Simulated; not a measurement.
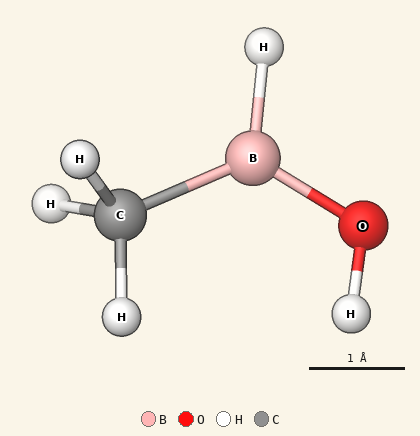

**Figure 1.** The structure as given in the input (ball-and-stick view, seen at a tilt).

**Molecular dynamics, with input and output: CH5BO (part 1 of 4)**

System: CH5BO.
Method: RKS PBE/def2-SVP.

It belongs to a series of runs on one base structure; here: dynamics from the start.

### The input
```yaml
crystal:
  periodic: [false, false, false]
  atoms:
    - { symbol: B, position_ang: [-0.057992, -0.166397, 0.036963] }
    - { symbol: O, position_ang: [0.064369, 0.126068, 1.362001] }
    - { symbol: H, position_ang: [-0.778005, 0.430039, 1.751058] }
    - { symbol: H, position_ang: [0.97654, -0.547595, -0.487666] }
    - { symbol: C, position_ang: [-1.400275, -0.043842, -0.780519] }
    - { symbol: H, position_ang: [-1.663519, -1.032407, -1.21682] }
    - { symbol: H, position_ang: [-2.275273, 0.325437, -0.204731] }
    - { symbol: H, position_ang: [-1.249945, 0.627297, -1.653886] }
basis:
  gaussian: { orbitals: def2-SVP }
hamiltonian:
  xc: pbe
md:
  timestep: 1.0
  n_steps: 150
  ensemble: nvt_langevin
  temperature: 1000.0
  initial_velocities: maxwell_boltzmann
  seed: 993556
  friction: 0.02
```

Run on 1 thread of Arm Neoverse V2, 24 GiB of memory available, shared host.

Command:
```bash
dft run input.yaml --threads 1 --pin off --max-ram 2048MiB --backend cpu --events-out ev --progress --plain --runs-dir out
```

### Log
```
Engine: dft, aarch64-unknown-linux-gnu
Functional definition: PBE
  parameter kappa = 0.804
  parameter beta = 0.06672455060314922
  exchange = pbe_x(kappa = kappa, mu = beta*pi^2/3)
  correlation = pbe_c(beta = beta)
745 factors; their error is unknown
mean field evaluation 1: about -3826.4095 eV, gradient 6.4e1 eV
mean field evaluation 2: about -3810.3708 eV, gradient 1.1e2 eV
mean field evaluation 4: about -3835.2711 eV, gradient 5.5e0 eV
mean field evaluation 8: about -3835.3430 eV, gradient 6.3e-2 eV
mean field evaluation 16: about -3835.3206 eV, gradient 3.0e-5 eV
mean field -3835.32060070 eV, -140.9454324019 hartree, gradient 3.0e-5 eV, S^2 0.000000; 0 other end points of the search recorded, 0 dependent functions left out
the calculation of the forces begins
reference -3835.32063010 eV, -140.9454334823 hartree; 12, 12 occupied and 55, 55 virtual orbitals, 745 factors
md step     0: t =     0.00 fs  T =   875.0 K  F+E_penalty+E_count = -3835.32060070 eV  E_kin = 0.904820 eV  (25 SCF iters)
these checks for a lower state are left out or cut short: starts, cluster_reference, orbital_swaps, neighbouring_geometries, increment
745 factors; their error is unknown
mean field -3835.25690576 eV, -140.9430916563 hartree, gradient 1.6e-5 eV, S^2 0.000000; 0 other end points of the search recorded, 0 dependent functions left out
the calculation of the forces begins
reference -3835.25693508 eV, -140.9430927336 hartree; 12, 12 occupied and 55, 55 virtual orbitals, 745 factors
md step     1: t =     1.00 fs  T =   772.6 K  F+E_penalty+E_count = -3835.25690576 eV  E_kin = 0.798917 eV  (28 SCF iters)
[... from here on the SCF iterations and repeated set-up lines of each step are left out, up to the last step ...]
md step     2: t =     2.00 fs  T =   689.0 K  F+E_penalty+E_count = -3835.14546256 eV  E_kin = 0.712498 eV  (28 SCF iters)
md step     3: t =     3.00 fs  T =   696.8 K  F+E_penalty+E_count = -3835.05007697 eV  E_kin = 0.720539 eV  (28 SCF iters)
md step     4: t =     4.00 fs  T =   654.1 K  F+E_penalty+E_count = -3834.98102624 eV  E_kin = 0.676442 eV  (28 SCF iters)
md step     5: t =     5.00 fs  T =   671.3 K  F+E_penalty+E_count = -3834.87147598 eV  E_kin = 0.694187 eV  (27 SCF iters)
md step     6: t =     6.00 fs  T =   509.8 K  F+E_penalty+E_count = -3834.65161180 eV  E_kin = 0.527190 eV  (28 SCF iters)
md step     7: t =     7.00 fs  T =   388.6 K  F+E_penalty+E_count = -3834.50032265 eV  E_kin = 0.401885 eV  (27 SCF iters)
md step     8: t =     8.00 fs  T =   402.4 K  F+E_penalty+E_count = -3834.52361494 eV  E_kin = 0.416078 eV  (28 SCF iters)
md step     9: t =     9.00 fs  T =   499.2 K  F+E_penalty+E_count = -3834.56836657 eV  E_kin = 0.516216 eV  (27 SCF iters)
md step    10: t =    10.00 fs  T =   545.4 K  F+E_penalty+E_count = -3834.58968998 eV  E_kin = 0.564009 eV  (27 SCF iters)
md step    11: t =    11.00 fs  T =   559.0 K  F+E_penalty+E_count = -3834.62938691 eV  E_kin = 0.578100 eV  (27 SCF iters)
md step    12: t =    12.00 fs  T =   682.4 K  F+E_penalty+E_count = -3834.69919593 eV  E_kin = 0.705607 eV  (27 SCF iters)
md step    13: t =    13.00 fs  T =   667.8 K  F+E_penalty+E_count = -3834.74810378 eV  E_kin = 0.690535 eV  (29 SCF iters)
md step    14: t =    14.00 fs  T =   591.6 K  F+E_penalty+E_count = -3834.77846689 eV  E_kin = 0.611752 eV  (29 SCF iters)
md step    15: t =    15.00 fs  T =   639.9 K  F+E_penalty+E_count = -3834.79907698 eV  E_kin = 0.661718 eV  (29 SCF iters)
md step    16: t =    16.00 fs  T =   623.0 K  F+E_penalty+E_count = -3834.77684471 eV  E_kin = 0.644274 eV  (29 SCF iters)
md step    17: t =    17.00 fs  T =   608.8 K  F+E_penalty+E_count = -3834.72115508 eV  E_kin = 0.629531 eV  (26 SCF iters)
md step    18: t =    18.00 fs  T =   538.5 K  F+E_penalty+E_count = -3834.67416473 eV  E_kin = 0.556855 eV  (28 SCF iters)
md step    19: t =    19.00 fs  T =   511.4 K  F+E_penalty+E_count = -3834.62186245 eV  E_kin = 0.528792 eV  (29 SCF iters)
md step    20: t =    20.00 fs  T =   506.2 K  F+E_penalty+E_count = -3834.58433929 eV  E_kin = 0.523418 eV  (28 SCF iters)
md step    21: t =    21.00 fs  T =   562.9 K  F+E_penalty+E_count = -3834.60457425 eV  E_kin = 0.582058 eV  (29 SCF iters)
md step    22: t =    22.00 fs  T =   522.0 K  F+E_penalty+E_count = -3834.67542291 eV  E_kin = 0.539829 eV  (28 SCF iters)
md step    23: t =    23.00 fs  T =   599.7 K  F+E_penalty+E_count = -3834.75167491 eV  E_kin = 0.620162 eV  (28 SCF iters)
md step    24: t =    24.00 fs  T =   657.6 K  F+E_penalty+E_count = -3834.80518747 eV  E_kin = 0.680048 eV  (28 SCF iters)
md step    25: t =    25.00 fs  T =   802.1 K  F+E_penalty+E_count = -3834.84419914 eV  E_kin = 0.829462 eV  (27 SCF iters)
md step    26: t =    26.00 fs  T =   843.2 K  F+E_penalty+E_count = -3834.87420285 eV  E_kin = 0.871951 eV  (27 SCF iters)
md step    27: t =    27.00 fs  T =   903.3 K  F+E_penalty+E_count = -3834.89551983 eV  E_kin = 0.934076 eV  (28 SCF iters)
md step    28: t =    28.00 fs  T =   929.4 K  F+E_penalty+E_count = -3834.90246043 eV  E_kin = 0.961066 eV  (28 SCF iters)
md step    29: t =    29.00 fs  T =   955.9 K  F+E_penalty+E_count = -3834.85848311 eV  E_kin = 0.988436 eV  (28 SCF iters)
md step    30: t =    30.00 fs  T =   885.2 K  F+E_penalty+E_count = -3834.79270121 eV  E_kin = 0.915402 eV  (27 SCF iters)
md step    31: t =    31.00 fs  T =   860.5 K  F+E_penalty+E_count = -3834.74539796 eV  E_kin = 0.889832 eV  (28 SCF iters)
md step    32: t =    32.00 fs  T =   803.5 K  F+E_penalty+E_count = -3834.72949363 eV  E_kin = 0.830832 eV  (28 SCF iters)
md step    33: t =    33.00 fs  T =   675.4 K  F+E_penalty+E_count = -3834.71007094 eV  E_kin = 0.698460 eV  (28 SCF iters)
md step    34: t =    34.00 fs  T =   576.1 K  F+E_penalty+E_count = -3834.68538978 eV  E_kin = 0.595776 eV  (28 SCF iters)
md step    35: t =    35.00 fs  T =   586.7 K  F+E_penalty+E_count = -3834.75513690 eV  E_kin = 0.606714 eV  (28 SCF iters)
md step    36: t =    36.00 fs  T =   763.7 K  F+E_penalty+E_count = -3834.89529603 eV  E_kin = 0.789690 eV  (27 SCF iters)
md step    37: t =    37.00 fs  T =   853.4 K  F+E_penalty+E_count = -3834.97331135 eV  E_kin = 0.882506 eV  (28 SCF iters)
md step    38: t =    38.00 fs  T =   742.2 K  F+E_penalty+E_count = -3834.93106732 eV  E_kin = 0.767514 eV  (28 SCF iters)
md step    39: t =    39.00 fs  T =   688.9 K  F+E_penalty+E_count = -3834.81637650 eV  E_kin = 0.712416 eV  (28 SCF iters)
md step    40: t =    40.00 fs  T =   733.1 K  F+E_penalty+E_count = -3834.75287501 eV  E_kin = 0.758118 eV  (28 SCF iters)
md step    41: t =    41.00 fs  T =   761.2 K  F+E_penalty+E_count = -3834.79091498 eV  E_kin = 0.787182 eV  (28 SCF iters)
md step    42: t =    42.00 fs  T =   802.8 K  F+E_penalty+E_count = -3834.83411165 eV  E_kin = 0.830185 eV  (28 SCF iters)
md step    43: t =    43.00 fs  T =   788.7 K  F+E_penalty+E_count = -3834.81354250 eV  E_kin = 0.815618 eV  (28 SCF iters)
md step    44: t =    44.00 fs  T =   724.4 K  F+E_penalty+E_count = -3834.74350579 eV  E_kin = 0.749099 eV  (28 SCF iters)
md step    45: t =    45.00 fs  T =   733.3 K  F+E_penalty+E_count = -3834.71845166 eV  E_kin = 0.758298 eV  (28 SCF iters)
md step    46: t =    46.00 fs  T =   828.1 K  F+E_penalty+E_count = -3834.75458416 eV  E_kin = 0.856373 eV  (28 SCF iters)
md step    47: t =    47.00 fs  T =   704.0 K  F+E_penalty+E_count = -3834.75956563 eV  E_kin = 0.727947 eV  (29 SCF iters)
md step    48: t =    48.00 fs  T =   689.3 K  F+E_penalty+E_count = -3834.72160978 eV  E_kin = 0.712826 eV  (28 SCF iters)
md step    49: t =    49.00 fs  T =   795.9 K  F+E_penalty+E_count = -3834.72552109 eV  E_kin = 0.823072 eV  (29 SCF iters)
md step    50: t =    50.00 fs  T =   894.6 K  F+E_penalty+E_count = -3834.76991825 eV  E_kin = 0.925124 eV  (29 SCF iters)
md step    51: t =    51.00 fs  T =  1019.2 K  F+E_penalty+E_count = -3834.77313603 eV  E_kin = 1.053955 eV  (28 SCF iters)
md step    52: t =    52.00 fs  T =   837.4 K  F+E_penalty+E_count = -3834.73942645 eV  E_kin = 0.865887 eV  (28 SCF iters)
md step    53: t =    53.00 fs  T =   806.3 K  F+E_penalty+E_count = -3834.69972229 eV  E_kin = 0.833804 eV  (29 SCF iters)
md step    54: t =    54.00 fs  T =   736.6 K  F+E_penalty+E_count = -3834.61821298 eV  E_kin = 0.761686 eV  (29 SCF iters)
md step    55: t =    55.00 fs  T =   580.6 K  F+E_penalty+E_count = -3834.54574582 eV  E_kin = 0.600357 eV  (28 SCF iters)
md step    56: t =    56.00 fs  T =   710.6 K  F+E_penalty+E_count = -3834.53756775 eV  E_kin = 0.734797 eV  (26 SCF iters)
md step    57: t =    57.00 fs  T =   711.6 K  F+E_penalty+E_count = -3834.53733515 eV  E_kin = 0.735837 eV  (29 SCF iters)
md step    58: t =    58.00 fs  T =   655.7 K  F+E_penalty+E_count = -3834.57045708 eV  E_kin = 0.678058 eV  (29 SCF iters)
md step    59: t =    59.00 fs  T =   758.7 K  F+E_penalty+E_count = -3834.63356733 eV  E_kin = 0.784575 eV  (29 SCF iters)
md step    60: t =    60.00 fs  T =   811.9 K  F+E_penalty+E_count = -3834.74110566 eV  E_kin = 0.839583 eV  (29 SCF iters)
md step    61: t =    61.00 fs  T =   892.4 K  F+E_penalty+E_count = -3834.82939466 eV  E_kin = 0.922790 eV  (28 SCF iters)
md step    62: t =    62.00 fs  T =   840.5 K  F+E_penalty+E_count = -3834.77420872 eV  E_kin = 0.869100 eV  (28 SCF iters)
md step    63: t =    63.00 fs  T =   841.5 K  F+E_penalty+E_count = -3834.69125600 eV  E_kin = 0.870179 eV  (27 SCF iters)
md step    64: t =    64.00 fs  T =   822.5 K  F+E_penalty+E_count = -3834.69591473 eV  E_kin = 0.850496 eV  (28 SCF iters)
md step    65: t =    65.00 fs  T =   732.8 K  F+E_penalty+E_count = -3834.69214071 eV  E_kin = 0.757723 eV  (28 SCF iters)
md step    66: t =    66.00 fs  T =   806.0 K  F+E_penalty+E_count = -3834.63671867 eV  E_kin = 0.833436 eV  (28 SCF iters)
md step    67: t =    67.00 fs  T =   792.9 K  F+E_penalty+E_count = -3834.57301543 eV  E_kin = 0.819898 eV  (28 SCF iters)
md step    68: t =    68.00 fs  T =   733.1 K  F+E_penalty+E_count = -3834.51463912 eV  E_kin = 0.758042 eV  (28 SCF iters)
md step    69: t =    69.00 fs  T =   786.4 K  F+E_penalty+E_count = -3834.49353334 eV  E_kin = 0.813222 eV  (27 SCF iters)
md step    70: t =    70.00 fs  T =   852.5 K  F+E_penalty+E_count = -3834.51877436 eV  E_kin = 0.881530 eV  (28 SCF iters)
md step    71: t =    71.00 fs  T =  1102.9 K  F+E_penalty+E_count = -3834.53160899 eV  E_kin = 1.140467 eV  (28 SCF iters)
md step    72: t =    72.00 fs  T =  1005.1 K  F+E_penalty+E_count = -3834.50407923 eV  E_kin = 1.039364 eV  (27 SCF iters)
md step    73: t =    73.00 fs  T =  1006.7 K  F+E_penalty+E_count = -3834.39170246 eV  E_kin = 1.041051 eV  (28 SCF iters)
md step    74: t =    74.00 fs  T =   856.5 K  F+E_penalty+E_count = -3834.27269711 eV  E_kin = 0.885729 eV  (28 SCF iters)
md step    75: t =    75.00 fs  T =   831.7 K  F+E_penalty+E_count = -3834.28268482 eV  E_kin = 0.860026 eV  (27 SCF iters)
md step    76: t =    76.00 fs  T =   920.1 K  F+E_penalty+E_count = -3834.34572352 eV  E_kin = 0.951458 eV  (27 SCF iters)
md step    77: t =    77.00 fs  T =   948.4 K  F+E_penalty+E_count = -3834.34868106 eV  E_kin = 0.980673 eV  (27 SCF iters)
md step    78: t =    78.00 fs  T =   935.5 K  F+E_penalty+E_count = -3834.34876207 eV  E_kin = 0.967343 eV  (27 SCF iters)
md step    79: t =    79.00 fs  T =   971.4 K  F+E_penalty+E_count = -3834.36902247 eV  E_kin = 1.004492 eV  (28 SCF iters)
md step    80: t =    80.00 fs  T =  1032.3 K  F+E_penalty+E_count = -3834.44005289 eV  E_kin = 1.067452 eV  (28 SCF iters)
md step    81: t =    81.00 fs  T =  1062.8 K  F+E_penalty+E_count = -3834.60866754 eV  E_kin = 1.099004 eV  (28 SCF iters)
md step    82: t =    82.00 fs  T =  1071.2 K  F+E_penalty+E_count = -3834.78605315 eV  E_kin = 1.107690 eV  (28 SCF iters)
md step    83: t =    83.00 fs  T =  1018.0 K  F+E_penalty+E_count = -3834.86441637 eV  E_kin = 1.052713 eV  (28 SCF iters)
md step    84: t =    84.00 fs  T =   938.2 K  F+E_penalty+E_count = -3834.88315799 eV  E_kin = 0.970216 eV  (27 SCF iters)
md step    85: t =    85.00 fs  T =  1041.9 K  F+E_penalty+E_count = -3834.91203634 eV  E_kin = 1.077372 eV  (26 SCF iters)
md step    86: t =    86.00 fs  T =  1034.5 K  F+E_penalty+E_count = -3834.91508484 eV  E_kin = 1.069794 eV  (26 SCF iters)
md step    87: t =    87.00 fs  T =  1053.6 K  F+E_penalty+E_count = -3834.82058572 eV  E_kin = 1.089481 eV  (26 SCF iters)
md step    88: t =    88.00 fs  T =   973.8 K  F+E_penalty+E_count = -3834.61664875 eV  E_kin = 1.007032 eV  (27 SCF iters)
md step    89: t =    89.00 fs  T =   879.4 K  F+E_penalty+E_count = -3834.41407790 eV  E_kin = 0.909408 eV  (27 SCF iters)
md step    90: t =    90.00 fs  T =   875.9 K  F+E_penalty+E_count = -3834.34373458 eV  E_kin = 0.905711 eV  (27 SCF iters)
md step    91: t =    91.00 fs  T =   818.7 K  F+E_penalty+E_count = -3834.37367920 eV  E_kin = 0.846647 eV  (27 SCF iters)
md step    92: t =    92.00 fs  T =   894.2 K  F+E_penalty+E_count = -3834.41306833 eV  E_kin = 0.924627 eV  (27 SCF iters)
md step    93: t =    93.00 fs  T =   885.7 K  F+E_penalty+E_count = -3834.43605661 eV  E_kin = 0.915840 eV  (27 SCF iters)
md step    94: t =    94.00 fs  T =   959.0 K  F+E_penalty+E_count = -3834.44013190 eV  E_kin = 0.991675 eV  (28 SCF iters)
md step    95: t =    95.00 fs  T =   924.7 K  F+E_penalty+E_count = -3834.45899798 eV  E_kin = 0.956208 eV  (26 SCF iters)
md step    96: t =    96.00 fs  T =  1021.4 K  F+E_penalty+E_count = -3834.56620752 eV  E_kin = 1.056168 eV  (28 SCF iters)
md step    97: t =    97.00 fs  T =  1241.0 K  F+E_penalty+E_count = -3834.72690377 eV  E_kin = 1.283304 eV  (27 SCF iters)
md step    98: t =    98.00 fs  T =  1353.0 K  F+E_penalty+E_count = -3834.79751071 eV  E_kin = 1.399063 eV  (28 SCF iters)
md step    99: t =    99.00 fs  T =  1322.7 K  F+E_penalty+E_count = -3834.76974251 eV  E_kin = 1.367751 eV  (27 SCF iters)
md step   100: t =   100.00 fs  T =  1288.2 K  F+E_penalty+E_count = -3834.68699389 eV  E_kin = 1.332055 eV  (28 SCF iters)
md step   101: t =   101.00 fs  T =  1271.1 K  F+E_penalty+E_count = -3834.55268813 eV  E_kin = 1.314379 eV  (28 SCF iters)
md step   102: t =   102.00 fs  T =  1097.8 K  F+E_penalty+E_count = -3834.39783526 eV  E_kin = 1.135214 eV  (29 SCF iters)
md step   103: t =   103.00 fs  T =  1032.1 K  F+E_penalty+E_count = -3834.31256067 eV  E_kin = 1.067282 eV  (27 SCF iters)
md step   104: t =   104.00 fs  T =   929.7 K  F+E_penalty+E_count = -3834.30090287 eV  E_kin = 0.961334 eV  (26 SCF iters)
md step   105: t =   105.00 fs  T =   894.9 K  F+E_penalty+E_count = -3834.29521036 eV  E_kin = 0.925351 eV  (27 SCF iters)
md step   106: t =   106.00 fs  T =   845.3 K  F+E_penalty+E_count = -3834.23097065 eV  E_kin = 0.874091 eV  (27 SCF iters)
md step   107: t =   107.00 fs  T =   737.9 K  F+E_penalty+E_count = -3834.18998065 eV  E_kin = 0.763082 eV  (29 SCF iters)
md step   108: t =   108.00 fs  T =   856.8 K  F+E_penalty+E_count = -3834.30722000 eV  E_kin = 0.886041 eV  (27 SCF iters)
md step   109: t =   109.00 fs  T =  1125.5 K  F+E_penalty+E_count = -3834.51374102 eV  E_kin = 1.163890 eV  (28 SCF iters)
md step   110: t =   110.00 fs  T =  1181.0 K  F+E_penalty+E_count = -3834.66849308 eV  E_kin = 1.221241 eV  (26 SCF iters)
md step   111: t =   111.00 fs  T =  1221.0 K  F+E_penalty+E_count = -3834.74571917 eV  E_kin = 1.262617 eV  (27 SCF iters)
md step   112: t =   112.00 fs  T =  1277.6 K  F+E_penalty+E_count = -3834.76783515 eV  E_kin = 1.321128 eV  (27 SCF iters)
md step   113: t =   113.00 fs  T =  1164.8 K  F+E_penalty+E_count = -3834.73410371 eV  E_kin = 1.204456 eV  (27 SCF iters)
md step   114: t =   114.00 fs  T =  1118.4 K  F+E_penalty+E_count = -3834.68660972 eV  E_kin = 1.156538 eV  (27 SCF iters)
md step   115: t =   115.00 fs  T =  1048.8 K  F+E_penalty+E_count = -3834.63077933 eV  E_kin = 1.084513 eV  (26 SCF iters)
md step   116: t =   116.00 fs  T =   937.5 K  F+E_penalty+E_count = -3834.51950649 eV  E_kin = 0.969495 eV  (27 SCF iters)
md step   117: t =   117.00 fs  T =   877.7 K  F+E_penalty+E_count = -3834.31222141 eV  E_kin = 0.907652 eV  (28 SCF iters)
md step   118: t =   118.00 fs  T =   599.9 K  F+E_penalty+E_count = -3834.05246019 eV  E_kin = 0.620348 eV  (28 SCF iters)
md step   119: t =   119.00 fs  T =   580.5 K  F+E_penalty+E_count = -3833.91495185 eV  E_kin = 0.600322 eV  (28 SCF iters)
md step   120: t =   120.00 fs  T =   671.8 K  F+E_penalty+E_count = -3833.95900464 eV  E_kin = 0.694681 eV  (27 SCF iters)
md step   121: t =   121.00 fs  T =   890.4 K  F+E_penalty+E_count = -3834.14233153 eV  E_kin = 0.920774 eV  (26 SCF iters)
md step   122: t =   122.00 fs  T =  1145.5 K  F+E_penalty+E_count = -3834.38759393 eV  E_kin = 1.184558 eV  (27 SCF iters)
md step   123: t =   123.00 fs  T =  1169.0 K  F+E_penalty+E_count = -3834.62350807 eV  E_kin = 1.208839 eV  (27 SCF iters)
md step   124: t =   124.00 fs  T =  1464.9 K  F+E_penalty+E_count = -3834.75647136 eV  E_kin = 1.514791 eV  (27 SCF iters)
md step   125: t =   125.00 fs  T =  1447.8 K  F+E_penalty+E_count = -3834.75093715 eV  E_kin = 1.497112 eV  (28 SCF iters)
md step   126: t =   126.00 fs  T =  1348.0 K  F+E_penalty+E_count = -3834.72029140 eV  E_kin = 1.393989 eV  (29 SCF iters)
md step   127: t =   127.00 fs  T =  1250.9 K  F+E_penalty+E_count = -3834.70359244 eV  E_kin = 1.293513 eV  (29 SCF iters)
md step   128: t =   128.00 fs  T =  1033.5 K  F+E_penalty+E_count = -3834.64575823 eV  E_kin = 1.068724 eV  (29 SCF iters)
md step   129: t =   129.00 fs  T =  1001.9 K  F+E_penalty+E_count = -3834.54486755 eV  E_kin = 1.036036 eV  (28 SCF iters)
md step   130: t =   130.00 fs  T =   863.0 K  F+E_penalty+E_count = -3834.43777522 eV  E_kin = 0.892381 eV  (27 SCF iters)
md step   131: t =   131.00 fs  T =   989.9 K  F+E_penalty+E_count = -3834.44818540 eV  E_kin = 1.023638 eV  (27 SCF iters)
md step   132: t =   132.00 fs  T =  1086.6 K  F+E_penalty+E_count = -3834.57880487 eV  E_kin = 1.123608 eV  (27 SCF iters)
md step   133: t =   133.00 fs  T =  1188.6 K  F+E_penalty+E_count = -3834.66282064 eV  E_kin = 1.229073 eV  (27 SCF iters)
md step   134: t =   134.00 fs  T =  1212.7 K  F+E_penalty+E_count = -3834.64458122 eV  E_kin = 1.254023 eV  (25 SCF iters)
md step   135: t =   135.00 fs  T =  1110.2 K  F+E_penalty+E_count = -3834.57611096 eV  E_kin = 1.148034 eV  (27 SCF iters)
md step   136: t =   136.00 fs  T =   980.9 K  F+E_penalty+E_count = -3834.54616931 eV  E_kin = 1.014296 eV  (27 SCF iters)
md step   137: t =   137.00 fs  T =  1105.7 K  F+E_penalty+E_count = -3834.63215443 eV  E_kin = 1.143433 eV  (26 SCF iters)
md step   138: t =   138.00 fs  T =  1219.0 K  F+E_penalty+E_count = -3834.69147716 eV  E_kin = 1.260580 eV  (27 SCF iters)
md step   139: t =   139.00 fs  T =  1083.7 K  F+E_penalty+E_count = -3834.59576715 eV  E_kin = 1.120678 eV  (26 SCF iters)
md step   140: t =   140.00 fs  T =   944.9 K  F+E_penalty+E_count = -3834.40733604 eV  E_kin = 0.977148 eV  (27 SCF iters)
md step   141: t =   141.00 fs  T =   973.4 K  F+E_penalty+E_count = -3834.31439236 eV  E_kin = 1.006591 eV  (26 SCF iters)
md step   142: t =   142.00 fs  T =  1014.7 K  F+E_penalty+E_count = -3834.39215584 eV  E_kin = 1.049326 eV  (26 SCF iters)
md step   143: t =   143.00 fs  T =   955.4 K  F+E_penalty+E_count = -3834.51872746 eV  E_kin = 0.988002 eV  (27 SCF iters)
md step   144: t =   144.00 fs  T =  1042.5 K  F+E_penalty+E_count = -3834.57381442 eV  E_kin = 1.078065 eV  (27 SCF iters)
md step   145: t =   145.00 fs  T =  1028.9 K  F+E_penalty+E_count = -3834.59222662 eV  E_kin = 1.063985 eV  (27 SCF iters)
md step   146: t =   146.00 fs  T =  1004.5 K  F+E_penalty+E_count = -3834.64602383 eV  E_kin = 1.038761 eV  (27 SCF iters)
md step   147: t =   147.00 fs  T =  1114.3 K  F+E_penalty+E_count = -3834.69274444 eV  E_kin = 1.152279 eV  (27 SCF iters)
md step   148: t =   148.00 fs  T =   931.2 K  F+E_penalty+E_count = -3834.63156466 eV  E_kin = 0.962922 eV  (27 SCF iters)
md step   149: t =   149.00 fs  T =   817.6 K  F+E_penalty+E_count = -3834.50566498 eV  E_kin = 0.845478 eV  (27 SCF iters)
these checks for a lower state are left out or cut short: starts, cluster_reference, orbital_swaps, neighbouring_geometries, increment
745 factors; their error is unknown
mean field evaluation 1184: about -3834.4667 eV, gradient 1.2e-1 eV
mean field -3834.46674664 eV, -140.9140538441 hartree, gradient 1.9e-5 eV, S^2 0.000000; 0 other end points of the search recorded, 0 dependent functions left out
the calculation of the forces begins
reference -3834.46677539 eV, -140.9140549005 hartree; 12, 12 occupied and 55, 55 virtual orbitals, 745 factors
745 factors; their error is unknown
mean field -3834.46674664 eV, -140.9140538441 hartree, gradient 1.9e-5 eV, S^2 0.000000; 1 other end points of the search recorded, 0 dependent functions left out
the calculation of the forces begins
reference -3834.46677539 eV, -140.9140549005 hartree; 12, 12 occupied and 55, 55 virtual orbitals, 745 factors
md step   150: t =   150.00 fs  T =   791.6 K  F+E_penalty+E_count = -3834.46674664 eV  E_kin = 0.818628 eV  (25 SCF iters)
```

The PBE/def2-SVP dynamics run behind this (8 atoms in its input) needed 3 min (wall time) on one thread of Arm Neoverse V2. The machine was shared with other jobs. The program was a development build.
